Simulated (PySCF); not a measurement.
C₉H₇ (doublet)

Input

```
{"job": {"kind": "epr", "basis": "pcH-1"}, "charge": 0, "multiplicity": 2}
C     -0.531184     2.772604    -0.478686
C      0.067179     1.728014    -0.442374
C      0.835376     0.558123    -0.438838
C      2.128974     0.473909    -0.871531
C      2.549480    -0.881121    -0.705467
C      1.591472    -1.652424    -0.191992
C      0.420316    -0.780947     0.022289
C     -0.736175    -1.202644     0.547841
C     -1.953283    -0.392567     0.804652
H     -1.081555     3.665448    -0.494259
H      2.724284     1.277163    -1.263303
H      1.604283    -2.698063     0.042262
H     -0.811403    -2.248204     0.826482
H     -2.201540    -0.433693     1.865892
H     -2.796624    -0.818438     0.260016
H     -1.817200     0.641783     0.505605
```

Launched as:

```sh
OMP_NUM_THREADS=1 python probes_run.py task.json out
```

Geometry: GFN2-xTB.

Level of theory: UKS B3LYP, pcH-1 on C H, non-relativistic, mean-field spin-orbit, GIAO in PySCF.

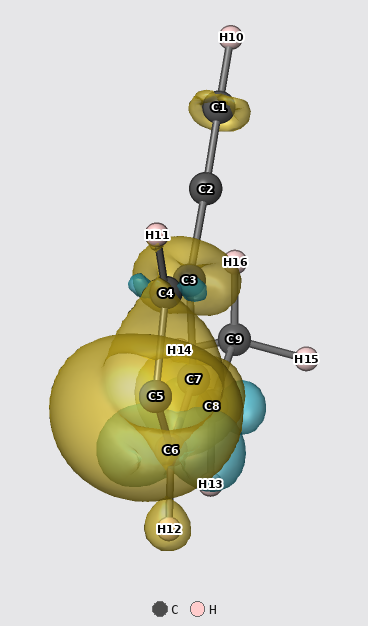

Figure 1. Isosurfaces of the spin density at +0.015 (yellow) and −0.015 e/Å³ (cyan), seen at an oblique angle.

### Where is the unpaired spin?

The unpaired spin (1 electron) lies mostly on C5 (about 0.8), in electrons by Hirshfeld's partition.

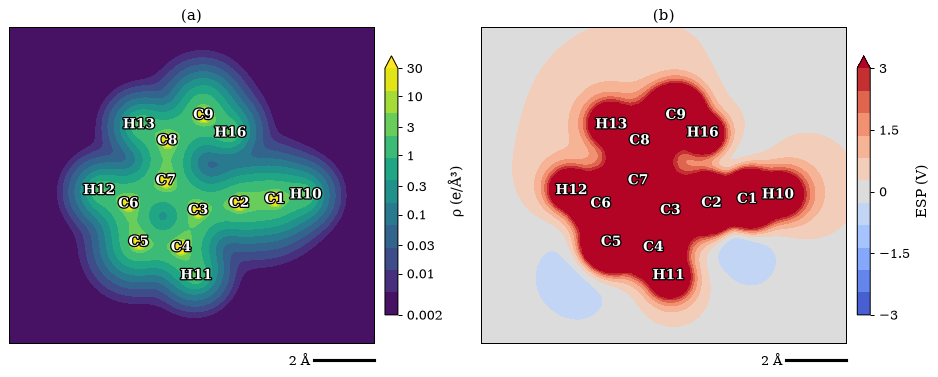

Figure 2. (a) total electron density; (b) electrostatic potential on the plane of atoms C2, C3 and C7.

### Read the bonding off the picture.

The plane passes through C and H nuclei. C–C (1.20 Å): ρ is about 2.8 e/Å³ halfway. C–H (1.05 Å): ρ is about 2.2 e/Å³ halfway. C–C (1.33 Å): ρ at the midpoint is about 2.3 e/Å³. Outside the dense part of the molecule the potential is most negative (−0.8 V) near C1.

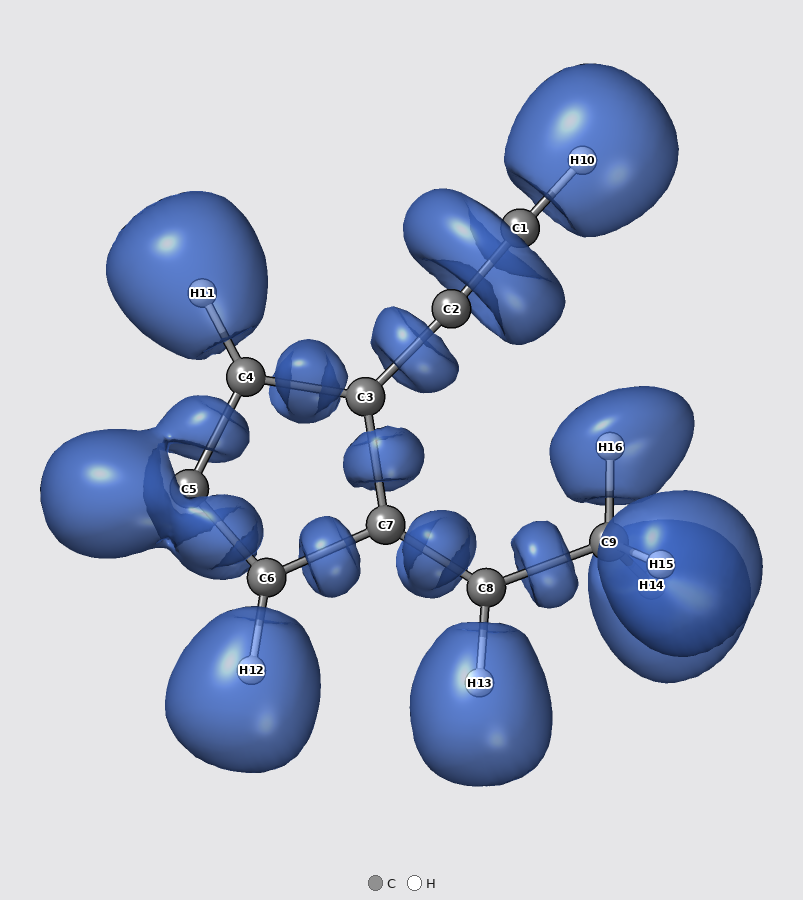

Figure 3. Isosurface of the ELF at 0.75 (blue), seen at a tilt. Only the valence region is drawn (cores and ρ < 0.01 e/Å³ removed).

### Describe the localisation domains.

The ELF exceeds this value in seven regions between bonded C–C atoms (shared pairs), seven regions around hydrogen nuclei and one region on C in which the atom's valence shell and bonds are merged.


C–C (1.20 Å): the ELF peaks at about 0.85 between the atoms: a multiple bond. C–H (1.05 Å): the ELF climbs to about 1 towards the hydrogen, as it does in any bond to H (a covalent bond by its length).

Cost: the PySCF run behind this (16 atoms in its input) took 2.2 min on one thread of AMD EPYC, with a peak memory of 0.96 GiB. The host was shared with other jobs.
